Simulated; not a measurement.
## Run report: Lu, single-point calculation

System: Lu (Fd-3m, 2 atoms in the cell).
Method: DFT, LDA, all-electron LAPW.

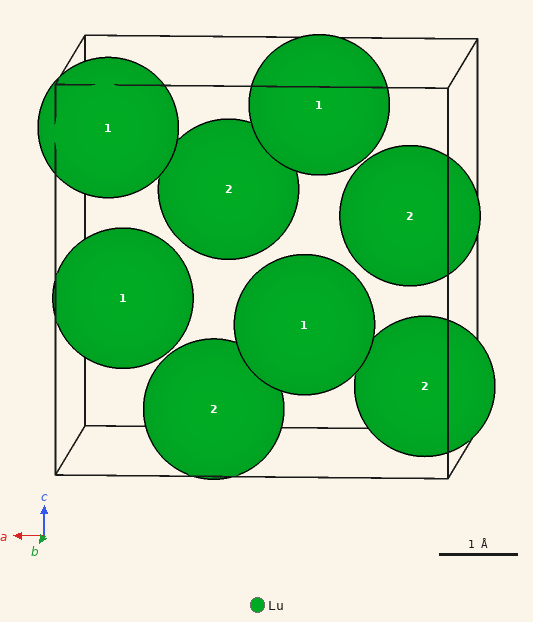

The structure as given in the input (spheres-only view of the cell 4 times as large as that of the calculation, set on its symmetry axes, seen at an oblique angle; atoms are numbered from 1 in the order of the input). An atom can appear more than once, as a periodic image.

**Input**
```yaml
crystal:
  lattice:
    - [0.0, 2.5282557063, 2.5282557063]
    - [2.5282557063, 0.0, 2.5282557063]
    - [2.5282557063, 2.5282557063, 0.0]
  atoms:
    - { symbol: Lu, position: [-0.125, -0.125, -0.125] }
    - { symbol: Lu, position: [0.125, 0.125, 0.125] }
  symmetry: { detect: false }
kpoints:
  mp_grid: { grid: [12, 12, 12] }
  band_path:
    path:
      - [0.0, 0.0, 0.0]
      - [0.5, 0.0, 0.5]
      - [0.625, 0.25, 0.625]
      - [0.375, 0.375, 0.75]
      - [0.0, 0.0, 0.0]
      - [0.5, 0.5, 0.5]
      - [0.5, 0.25, 0.75]
      - [0.5, 0.0, 0.5]
    npoints: 8
scf:
  occupations: { method: fermi_dirac, width: 0.05 }
hamiltonian:
  xc: lda
  pseudopotentials: { kind: all_electron, lapw: { basis_error: 0.001 } }
output:
  forces: true
  stress: true
  eigenvalues: true
  populations: true
```

Run on 1 thread of Arm Neoverse V1, 112 GiB of memory available, shared host.

Command:
```bash
dft run input.yaml --threads 1 --pin off --max-ram 2048MiB --backend cpu --events-out ev --progress --plain --runs-dir out
```

**The program's output**
```
Lu: projections on atomic orbitals take those of the free atom 1s2 2s2 2p6 3s2 3p6 3d10 4s2 4p6 4d10 4f14 5s2 5p6 5d1 6s2, of charge +0.00 (hamiltonian.pseudopotentials.projection_atoms)
LAPW: plane waves up to 11.860 Å⁻¹, error target 1.0e-3 eV per atom; small_component_spin mean_spin; Lu in spheres of 1.095 Å, 43 of its electrons in bands, Dirac shells [] (how accurate: hamiltonian.pseudopotentials.lapw.basis_error, Limitations)
Engine: dft, aarch64-unknown-linux-gnu
Pseudopotentials: kind: all_electron
Pseudopotential: Lu, LAPW, valence charge 43, lapw/all_electron/scalar/gaussian/Lu, Koelling and Harmon's equation, gaussian nucleus
Functional definition: SPW92
  exchange = slater_x
  correlation = pw_c
Error: memory limit exceeded: the `scf loop` phase needs 4.35 GiB against the run's memory maximum of 2.00 GiB; largest carriers: full-potential basis 1.59 GiB, full-potential states 1.30 GiB, wavefunctions 0.89 GiB, unmodelled-tail allowance 0.28 GiB, full-potential band sums 0.18 GiB; a smaller basis.ecutwfc or, where none is typed, a larger hamiltonian.pseudopotentials.lapw.basis_error lowers the `full-potential` rows, and so do fewer k-points and bands; a later phase of this entry needs more than this one; a spill directory would not be enough: with 868 of 868 wavefunction blocks spilled the largest phase would still need 3.47 GiB
with nothing else changed it takes a maximum of at least 4.35 GiB, with nothing to spare, and 4.79 GiB leaves up to a tenth: --max-ram 4.79GiB where that set the maximum, else more of the term that did, and with no share typed, where 4.79 GiB is over 0.88 of the host's memory or its container's limit, a share of 0.88 or more that holds the maximum too (--max-ram-frac F), where one does; The budget is ten elevenths of this run's memory maximum, which was set by `override`, `--max-ram`. Only more of that lifts it, as far as the next of its terms, where there is one: `probe`, the memory found free on the host or within its container's limit (plus what this process already holds); `hard-limit-fraction`, `--max-ram-frac`'s share of the host's memory or its container's limit, at most the whole. Or run on fewer --threads (every phase holds memory for each worker), or reduce the deck (k-points, bands, cutoff, basis.xc_grid; a resume cannot: its deck is fixed); --dry-run prints the memory plan (there is none under scf.eigensolver.kind: dense, nor of a phonons: deck that is refused for the q-mesh of its integrals; under relax.cell it leaves out what runs after the relaxation; the manual's page Python interface lists what else it leaves out, under The engine at run.memory_plan())
```

**Outcome**

| quantity | value |
| --- | --- |
| outcome | refused by the program |
| space group (tolerance 0.01 Å) | Fd-3m (227) |

Settings chosen away from the usual ones: crystal.symmetry = {"detect": false}. The program refused the input: “memory limit exceeded: the `scf loop` phase needs 4.35 GiB against the run's memory maximum of 2.00 GiB; largest carriers: full-potential basis 1.59 GiB, full-potential states 1.30 GiB, wavefunctions 0.89 GiB, unmodelled-tail allowance 0.28 GiB, full-potential band sums 0.18 GiB …”

The run behind this (2 atoms in its input) lasted 2.6 s of wall time on one thread of Arm Neoverse V1. The machine was shared, and the program was a development build.
